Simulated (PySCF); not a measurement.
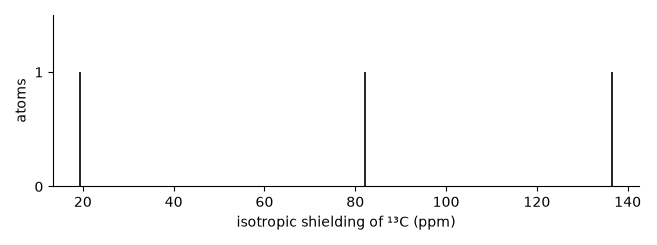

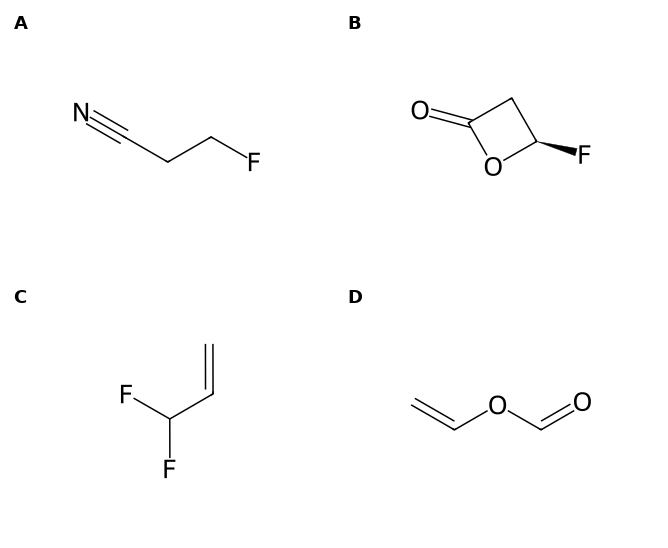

The sticks are computed shieldings of one of the molecules, for one fixed geometry (GFN2-xTB) with near-equal lines merged to their mean. Low shielding means a high chemical shift. Method: GIAO PBE0/pcSseg-1 NMR shielding, non-relativistic, gas phase (PySCF 2.14.0).

Match the spectrum to a structure.

Answer. B, `O=C1C[C@@H](F)O1`. Its 3 C atoms give lines at 19.3, 82.1, 136.6 ppm.

Run times: 4 timed runs behind this (PBE0/pcSseg-1 NMR shielding; inputs of 9 atoms) needed 4.7 to 7 s of wall time each, on one thread (processor not recorded).
